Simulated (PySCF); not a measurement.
# Run report: Lu⁵⁴⁺, atomic calculation

Lu⁵⁴⁺, configuration 1s2 2s2 2p6 3s2 3p5, multiplicity 2. Computed at this level: unrestricted LDA, even-tempered 19s12p5d4f4g, non-relativistic, point nucleus (PySCF).

## Results in brief

- outcome: converged
- total energy: −10906.8044 hartree
- kinetic energy: 10905.2518 hartree
- ⟨S²⟩: 0.750
- ⟨L²⟩: 2.00
- SCF iterations: 4
- hardware: 1 CPU thread, shared host
- CPU time: 1.1 s (integrals apart)

## Remarks

The driver held the occupations shell by shell, and empty p levels lie below the filled 3p. Relativity is left out, which matters for an atom this heavy.

## The input
```python
from pyscf import gto, scf, dft, mp, cc
mol = gto.M(atom="Lu 0 0 0", charge=54, spin=1, symmetry="D2h",
            basis=gto.etbs([(0, 19, 13, 2.2), (1, 12, 17, 2.2), (2, 5, 71, 2.4), (3, 4, 110, 2.4), (4, 4, 160, 2.4)]))
mf = dft.UKS(mol, xc="LDA,VWN")
mf.irrep_nelec = {'Ag': (3, 3), 'B1u': (2, 2), 'B2u': (2, 2), 'B3u': (2, 1)}
mf.kernel()
```

The script is an equivalent of what the driver set up; the driver started from orbitals of its own, so the log can be shorter than this script's would be, and it computed the properties (radii, ⟨L²⟩, response) afterwards. It held the occupations shell by shell, which the script's counts by irreducible representation don't always enforce.

## Output (extracts)
```
damping factor = 0
level_shift factor = 0
DIIS = <class 'pyscf.scf.diis.CDIIS'>
diis_start_cycle = 1
diis_space = 10
diis_damp = 0
SCF conv_tol = 1e-09
SCF conv_tol_grad = None
number electrons alpha = 9  beta = 8
XC functionals = LDA,VWN
    P. A. M. Dirac.,  Math. Proc. Cambridge Philos. Soc. 26, 376 (1930)
    F. Bloch.,  Z. Phys. 57, 545 (1929)
    S. H. Vosko, L. Wilk, and M. Nusair.,  Can. J. Phys. 58, 1200 (1980)
cycle= 1 E= -10906.8044235206  delta_E= -0.0208  |g|= 0.0541  |ddm|= 0.045
cycle= 2 E= -10906.8044294115  delta_E= -5.89e-06  |g|= 0.00249  |ddm|= 0.000742
cycle= 3 E= -10906.8044294256  delta_E= -1.41e-08  |g|= 5.96e-05  |ddm|= 3.32e-05
cycle= 4 E= -10906.8044294256  delta_E= -7.28e-12  |g|= 1.27e-06  |ddm|= 1.31e-06
converged SCF energy = -10906.8044294256  <S^2> = 0.75007894  2S+1 = 2.0000789
```

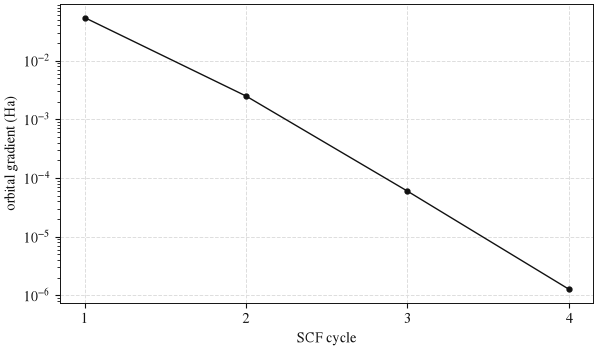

Figure 1. Convergence: orbital gradient against the SCF cycle. The residual falls at every step. It goes from 0.054 to 1.3×10⁻⁶ in 4 steps.

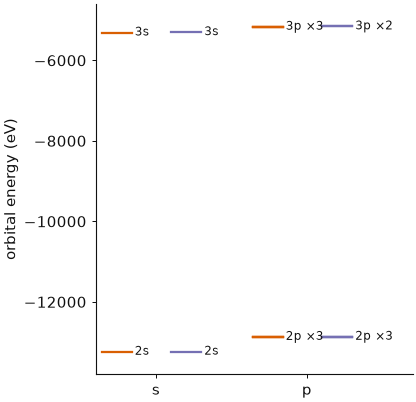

Figure 2. Orbital energies of the mean field, from the top down to −13.24 keV, by angular momentum, α spin at the left of each column and β at the right; ×n counts the orbitals under one label. Empty levels that the record names by l alone aren't drawn. The highest filled orbital is 3p β at −5155 eV, the lowest empty one p β at −5157 eV.
